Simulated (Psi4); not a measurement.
# CH: geometry relaxation (part 1 of 2)

CH, multiplicity 2, SMILES [CH], computed with SVWN-RPA/6-31+G*, UKS (Psi4 1.11).

The geometry comes from this level: PBE0-D4/def2-TZVP.

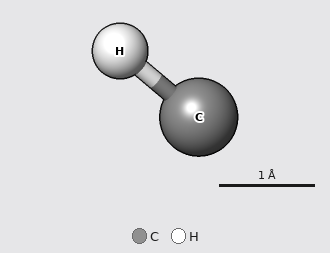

Fig. 1: The structure as given in the input (ball-and-stick view, seen at an oblique angle).

The input (ch.dat):
```
memory 1600 MB

molecule mol {
  0 2
  C      0.000000     0.000000    -0.004060
  H      0.000000     0.000000     1.118400
}

set {
  basis        6-31+G*
  reference    uks
  geom_maxiter 60
}

e_tot, wfn = optimize('svwn', return_wfn=True)
print_variables()
```

Run on 1 thread of Intel Xeon @ 2.50GHz (Skylake/Cascade Lake), 16 GiB of memory available, shared host.

Launch command:
```bash
psi4 -n 1 ch.dat ch.out
```

Log:
```
Psi4 1.11 release

gradient() will perform analytic gradient computation.

   => Loading Basis Set <=

    Name: 6-31+G*
    Role: ORBITAL
    Keyword: BASIS

         ---------------------------------------------------------
                                   SCF
                              UKS Reference
                        1 Threads,   1525 MiB Core
         ---------------------------------------------------------

  ==> Geometry <==

    Molecular point group: c2v
    Full point group: C_inf_v

    Geometry (in Angstrom), charge = 0, multiplicity = 2:

       Center              X                  Y                   Z               Mass
    ------------   -----------------  -----------------  -----------------  -----------------
         C            0.000000000000     0.000000000000    -0.086966367004    12.000000000000
         H            0.000000000000     0.000000000000     1.035493632996     1.007825032230

  Running in c2v symmetry.

  Rotational constants: A = ************  B =     14.39107  C =     14.39107 [cm^-1]
  Rotational constants: A = ************  B = 431433.38845  C = 431433.38845 [MHz]
  Nuclear repulsion =    2.828664953780090

  Charge       = 0
  Multiplicity = 2
  Electrons    = 7
  Nalpha       = 4
  Nbeta        = 3

  ==> Algorithm <==

  SCF Algorithm Type is DF.
  DIIS enabled.
  MOM disabled.
  Fractional occupation disabled.
  Guess Type is SAD.
  Energy threshold   = 1.00e-08
  Density threshold  = 1.00e-08
  Integral threshold = 1.00e-12

  ==> Primary Basis <==

  Basis Set: 6-31+G*
    Blend: 6-31+G*
    Number of shells: 10
    Number of basis functions: 21
    Number of Cartesian functions: 21
    Spherical Harmonics?: false
    Max angular momentum: 2

  ==> DFT Potential <==

   => LibXC <=

    Version 7.1.2

   => Composite Functional: SVWN <=

    Slater exchange
    Vosko, Wilk & Nusair (VWN5_RPA)

    Deriv               =              1
    GGA                 =          FALSE
    Meta                =          FALSE

    Exchange Hybrid     =          FALSE
    MP2 Hybrid          =          FALSE

   => Exchange Functionals <=

    1.0000         XC_LDA_X

   => Correlation Functionals <=

    1.0000   XC_LDA_C_VWN_RPA

   => LibXC Density Thresholds  <==

    XC_LDA_C_VWN_RPA:  1.00E-15
    XC_LDA_X:  1.00E-15

   => Molecular Quadrature <=

    Radial Scheme          =       TREUTLER
    Pruning Scheme         =           NONE
    Nuclear Scheme         =       TREUTLER

    Blocking Scheme        =         OCTREE
    BS radius alpha        =              1
    Pruning alpha          =              1
    Radial Points          =             75
    Spherical Points       =            302
    Total Points           =          44594
    Total Blocks           =            408
    Max Points             =            256
    Max Functions          =             21
    Weights Tolerance      =       1.00E-15

   => Loading Basis Set <=

    Name: (6-31+G* AUX)
    Role: JKFIT
    Keyword: DF_BASIS_SCF

  ==> Integral Setup <==

  DFHelper Memory: AOs need 0.001 GiB; user supplied 1.111 GiB.
  SCF_SUBTYPE=INCORE selected. In-core MEM_DF algorithm will be used.
  Using in-core AOs.

  ==> MemDFJK: Density-Fitted J/K Matrices <==

    J tasked:                   Yes
    K tasked:                    No
    wK tasked:                   No
    Memory [MiB]:              1137
    Algorithm:                 Core
    Schwarz Cutoff:           1E-12
    Mask sparsity (%):       0.0000
    Fitting Condition:        1E-10

   => Auxiliary Basis Set <=

  Basis Set: (6-31+G* AUX)
    Blend: HEAVY-AUG-CC-PVDZ-JKFIT
    Number of shells: 37
    Number of basis functions: 126
    Number of Cartesian functions: 126
    Spherical Harmonics?: false
    Max angular momentum: 3

  Cached 100.0% of DFT collocation blocks in 0.007 [GiB].

  Minimum eigenvalue in the overlap matrix is 4.1726070322E-02.
  Reciprocal condition number of the overlap matrix is 9.3050525747E-03.
    Using symmetric orthogonalization.

  ==> Pre-Iterations <==

  SCF Guess: Superposition of Atomic Densities via on-the-fly atomic UHF (no occupation information).

   -------------------------
    Irrep   Nso     Nmo
   -------------------------
     A1        12      12
     A2         1       1
     B1         4       4
     B2         4       4
   -------------------------
    Total      21      21
   -------------------------

  ==> Iterations <==

                           Total Energy        Delta E     RMS |[F,P]|

   @DF-UKS iter SAD:   -37.85092878023924   -3.78509e+01   0.00000e+00
   @DF-UKS iter   1:   -38.16655736673038   -3.15629e-01   1.94329e-02 DIIS/ADIIS
   @DF-UKS iter   2:   -38.15525487254204    1.13025e-02   2.14132e-02 DIIS/ADIIS
   @DF-UKS iter   3:   -38.21237400828876   -5.71191e-02   7.85148e-04 DIIS/ADIIS
   @DF-UKS iter   4:   -38.21246298444344   -8.89762e-05   1.69150e-04 DIIS/ADIIS
   @DF-UKS iter   5:   -38.21246718888368   -4.20444e-06   2.64211e-05 DIIS
   @DF-UKS iter   6:   -38.21246729295871   -1.04075e-07   4.55570e-06 DIIS
   @DF-UKS iter   7:   -38.21246729614143   -3.18272e-09   8.31957e-07 DIIS
   @DF-UKS iter   8:   -38.21246729625682   -1.15392e-10   4.02357e-08 DIIS
   @DF-UKS iter   9:   -38.21246729625707   -2.55795e-13   6.04380e-09 DIIS
  Energy and wave function converged.

  ==> Post-Iterations <==

   Electrons on quadrature grid:
      Nalpha   =    3.9999999641 ; deviation = -3.594e-08
      Nbeta    =    2.9999999919 ; deviation = -8.084e-09
      Ntotal   =    6.9999999560 ; deviation = -4.402e-08

   @Spin Contamination Metric:   1.531625164E-03
   @S^2 Expected:                7.500000000E-01
   @S^2 Observed:                7.515316252E-01
   @S   Expected:                5.000000000E-01
   @S   Observed:                5.000000000E-01

    Orbital Energies [Eh]
    ---------------------

    Alpha Occupied:

       1A1    -9.934996     2A1    -0.612192     3A1    -0.300263
       1B1    -0.229116

    Alpha Virtual:

       1B2    -0.226240     4A1    -0.007256     2B1     0.051668
       5A1     0.054416     2B2     0.057088     6A1     0.128326
       3B1     0.565108     3B2     0.571129     7A1     0.583362
       8A1     0.747831     9A1     0.844322     4B2     1.548695
       4B1     1.551500     1A2     1.552711    10A1     1.558062
      11A1     1.998598    12A1     3.819196

    Beta Occupied:

       1A1    -9.919865     2A1    -0.578753     3A1    -0.276974

    Beta Virtual:

       1B2    -0.199792     1B1    -0.157774     4A1     0.001490
       5A1     0.058819     2B2     0.062687     2B1     0.067757
       6A1     0.138789     3B2     0.590540     7A1     0.600710
       3B1     0.618648     8A1     0.774225     9A1     0.854903
       4B2     1.569786     4B1     1.610255     1A2     1.619309
      10A1     1.620258    11A1     2.030179    12A1     3.864330

    Final Occupation by Irrep:
             A1    A2    B1    B2
    DOCC [     3,    0,    0,    0 ]
    SOCC [     0,    0,    1,    0 ]
    NA   [     3,    0,    1,    0 ]
    NB   [     3,    0,    0,    0 ]

  @DF-UKS Final Energy:   -38.21246729625707

   => Energetics <=

    Nuclear Repulsion Energy =              2.8286649537800899
    One-Electron Energy =                 -56.5548685447058546
    Two-Electron Energy =                  20.8354523515516803
    DFT Exchange-Correlation Energy =      -5.3217160568829938
    Empirical Dispersion Energy =           0.0000000000000000
    VV10 Nonlocal Energy =                  0.0000000000000000
    Total Energy =                        -38.2124672962570742

  UHF NO Occupations:
  HONO-2 :    2 A1 1.9997131
  HONO-1 :    3 A1 1.9995215
  HONO-0 :    1 B1 1.0000000
  LUNO+0 :    4 A1 0.0004785
  LUNO+1 :    5 A1 0.0002869
  LUNO+2 :    6 A1 0.0000005
  LUNO+3 :    7 A1 0.0000000

Computation Completed

Properties will be evaluated at   0.000000,   0.000000,   0.000000 [a0]

Properties computed using the SCF density matrix

 Multipole Moments:

 ------------------------------------------------------------------------------------
     Multipole            Electronic (a.u.)      Nuclear  (a.u.)        Total (a.u.)
 ------------------------------------------------------------------------------------

 L = 1.  Multiply by 2.5417464519 to convert [e a0] to [Debye]
 Dipole X            :          0.0000000            0.0000000            0.0000000
 Dipole Y            :          0.0000000            0.0000000            0.0000000
 Dipole Z            :         -0.3185047            0.9707437            0.6522390
 Magnitude           :                                                    0.6522390

 ------------------------------------------------------------------------------------

	total time  =          1 seconds =       0.02 minutes

         ------------------------------------------------------------
                                   SCF GRAD
         ------------------------------------------------------------

  ==> Geometry <==

    Molecular point group: c2v
    Full point group: C_inf_v

    Geometry (in Angstrom), charge = 0, multiplicity = 2:

       Center              X                  Y                   Z               Mass
    ------------   -----------------  -----------------  -----------------  -----------------
         C            0.000000000000     0.000000000000    -0.086966367004    12.000000000000
         H            0.000000000000     0.000000000000     1.035493632996     1.007825032230

  Nuclear repulsion =    2.828664953780090

  ==> Basis Set <==

  Basis Set: 6-31+G*
    Blend: 6-31+G*
    Number of shells: 10
    Number of basis functions: 21
    Number of Cartesian functions: 21
    Spherical Harmonics?: false
    Max angular momentum: 2

  ==> DFJKGrad: Density-Fitted SCF Gradients <==

    Gradient:                    1
    J tasked:                  Yes
    K tasked:                   No
    wK tasked:                  No
    Integrals threads:           1
    Memory [MiB]:             1144
    Schwarz Cutoff:          1E-12
    Fitting Condition:       1E-10

   => Auxiliary Basis Set <=

  Basis Set: (6-31+G* AUX)
    Blend: HEAVY-AUG-CC-PVDZ-JKFIT
    Number of shells: 37
    Number of basis functions: 126
    Number of Cartesian functions: 126
    Spherical Harmonics?: false
    Max angular momentum: 3

   => Molecular Quadrature <=

    Radial Scheme          =       TREUTLER
    Pruning Scheme         =           NONE
    Nuclear Scheme         =       TREUTLER

    Blocking Scheme        =         OCTREE
    BS radius alpha        =              1
    Pruning alpha          =              1
    Radial Points          =             75
    Spherical Points       =            302
    Total Points           =          44594
    Total Blocks           =            408
    Max Points             =            256
    Max Functions          =             21
    Weights Tolerance      =       1.00E-15

  -Total Gradient:
     Atom            X                  Y                   Z
    ------   -----------------  -----------------  -----------------
       1        0.000000000000    -0.000000000000     0.011434442481
       2        0.000000000000    -0.000000000000    -0.011433982393

	total time  =          0 seconds =       0.00 minutes

    			-----------------------------------------

    			 OPTKING 3.0: for geometry optimizations

    			        with contributions from

    			-----------------------------------------

	                            ===> Fragment 1 <==

	 Z (Atomic Numbers)          Masses                          Geom
	       6.000000            12.000000          0.00000000  0.00000000 -0.16434262
	       1.000000             1.007825          0.00000000  0.00000000  1.95679937

	 - Coordinate -           - BOHR/RAD -       - ANG/DEG -
	 R(1,2)           =         2.121142           1.122460

	        --- Internal Coordinate Step in ANG or DEG, aJ/ANG or AJ/DEG ---
	-------------------------------------------------------------------------------
	           Coordinate      Previous         Force          Change          New
	           ----------      --------        ------          ------        ------
	               R(1,2)       1.12246        0.09420        0.01930       1.14176
	-------------------------------------------------------------------------------

	                                 ==> Convergence Check <==

	Measures of convergence in internal coordinates in au.

	Criteria marked as inactive (o), active & met (*), and active & unmet ( ).

	----------------------------------------------------------------------------------------------~
	   Step    Total Energy     Delta E     Max Force     RMS Force      Max Disp      RMS Disp   ~
	----------------------------------------------------------------------------------------------~
	  Convergence Criteria     1.00e-06 *    3.00e-04 *             o    1.20e-03 *             o~
	----------------------------------------------------------------------------------------------~
	     1     -38.21246730   -3.82e+01      1.14e-02      1.14e-02 o    3.65e-02      3.65e-02 o  ~
	----------------------------------------------------------------------------------------------

Next Geometry in Ang
	Fragment 1 (Ang)

	    C   0.0000000000   0.0000000000  -0.0966143944
	    H   0.0000000000   0.0000000000   1.0451416604

    Structure for next step:
    Molecular point group: c2v
    Full point group: C_inf_v

    Geometry (in Angstrom), charge = 0, multiplicity = 2:

    C            0.000000000000     0.000000000000    -0.088461393809
    H            0.000000000000     0.000000000000     1.053294661036

gradient() will perform analytic gradient computation.

  ==> Geometry <==

    Molecular point group: c2v
    Full point group: C_inf_v

    Geometry (in Angstrom), charge = 0, multiplicity = 2:

       Center              X                  Y                   Z               Mass
    ------------   -----------------  -----------------  -----------------  -----------------
         C            0.000000000000     0.000000000000    -0.088461393809    12.000000000000
         H            0.000000000000     0.000000000000     1.053294661036     1.007825032230

  Running in c2v symmetry.

  Rotational constants: A = ************  B =     13.90875  C =     13.90875 [cm^-1]
  Rotational constants: A = ************  B = 416973.88113  C = 416973.88113 [MHz]
  Nuclear repulsion =    2.780859580773056

  Charge       = 0
  Multiplicity = 2
  Electrons    = 7
  Nalpha       = 4
  Nbeta        = 3

  ==> Algorithm <==

  SCF Algorithm Type is DF.
  DIIS enabled.
  MOM disabled.
  Fractional occupation disabled.
  Guess Type is READ.
  Energy threshold   = 1.00e-08
  Density threshold  = 1.00e-08
  Integral threshold = 1.00e-12

   => Molecular Quadrature <=

    Radial Scheme          =       TREUTLER
    Pruning Scheme         =           NONE
    Nuclear Scheme         =       TREUTLER

    Blocking Scheme        =         OCTREE
    BS radius alpha        =              1
    Pruning alpha          =              1
    Radial Points          =             75
    Spherical Points       =            302
    Total Points           =          44596
    Total Blocks           =            406
    Max Points             =            256
    Max Functions          =             21
    Weights Tolerance      =       1.00E-15

   => Loading Basis Set <=

    Name: 6-31+G*
    Role: ORBITAL
    Keyword: BASIS

  Reading orbitals from file scr/output.180.npy, no projection.

   => Auxiliary Basis Set <=

  Basis Set: (6-31+G* AUX)
    Blend: HEAVY-AUG-CC-PVDZ-JKFIT
    Number of shells: 37
    Number of basis functions: 126
    Number of Cartesian functions: 126
    Spherical Harmonics?: false
    Max angular momentum: 3

  Cached 100.0% of DFT collocation blocks in 0.007 [GiB].

  Minimum eigenvalue in the overlap matrix is 4.2750806073E-02.
  Reciprocal condition number of the overlap matrix is 9.5772397980E-03.
    Using symmetric orthogonalization.

  ==> Pre-Iterations <==

  SCF Guess: Orbitals guess was supplied from a previous computation.

   -------------------------------------------------------
    Irrep   Nso     Nmo     Nalpha   Nbeta   Ndocc  Nsocc
   -------------------------------------------------------
     A1        12      12       3       3       3       0
     A2         1       1       0       0       0       0
     B1         4       4       1       0       0       1
     B2         4       4       0       0       0       0
   -------------------------------------------------------
    Total      21      21       4       3       3       1
   -------------------------------------------------------

  ==> Iterations <==

                           Total Energy        Delta E     RMS |[F,P]|
```

Run time: the Psi4 run behind this (2 atoms in its input) needed 5.4 s on one thread of Intel Xeon Platinum 8259CL (Skylake/Cascade Lake). The machine was shared with other jobs.
